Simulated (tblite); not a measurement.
**Run report: AgClF (charge +1), frequency calculation**

AgClF, charge +1, computed with GFN2-xTB harmonic vibrations, gas phase (tblite 0.8.0).

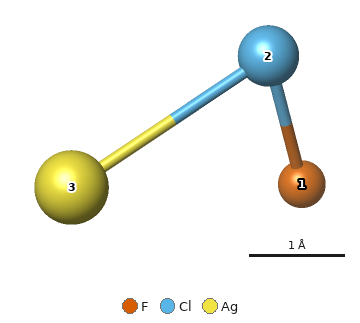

*The input geometry (ball-and-stick view, seen at a tilt; atoms are numbered from 1 in the order of the input). Sticks mark near contacts.*

### Input file
```
{"job": {"kind": "ir", "xc": "GFN2-xTB", "basis": "xTB"}, "charge": 1, "multiplicity": 1}
F      0.144668    -0.006744     0.489707
Cl    -0.849886    -0.018057    -0.858201
Ag    -2.599805    -0.176383     0.967644
```

The first line tells a small driver script what to run in tblite; the rest is the geometry in Å.

Hardware: 1 CPU thread, shared host.

Command:
```bash
OMP_NUM_THREADS=1 python <driver script> task.json out
```

### Log
```
mode    cm-1     km/mol
  1      69.0      3.12
  2     167.6      0.44
  3     631.6     73.02
ZPE 5.193  H(298)-E 19.185  G(298)-E -72.408 kJ/mol  S 307.20 J/(mol K)
```

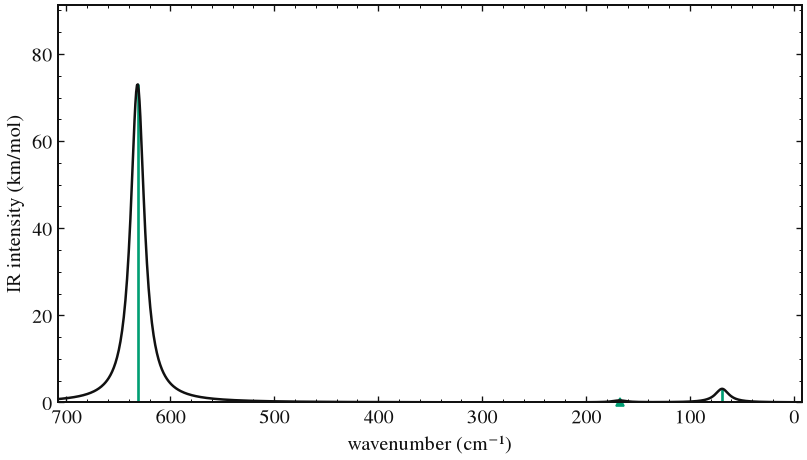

*Harmonic infrared spectrum, unscaled: sticks (degenerate modes added up, dark ones marked on the axis) with a Lorentzian envelope of 16 cm⁻¹ full width, scaled to the tallest stick.*

3 modes from 69 to 632 cm⁻¹, none imaginary. The strongest line is at 632 cm⁻¹ (73 km/mol). All modes, in cm⁻¹ (km/mol): 69 (3.1), 168 (0.4), 632 (73).

### Summary

- outcome: converged
- total energy: −344.1731 eV
- zero-point energy: 1.2410 kcal/mol
- peak memory: 0.35 GiB

A run of the GFN2-xTB harmonic vibrations calculation behind this (3 atoms in its input) took 0.11 s of wall time on one thread of Intel Xeon Platinum 8259CL. The machine was shared with other jobs, which can slow a run.
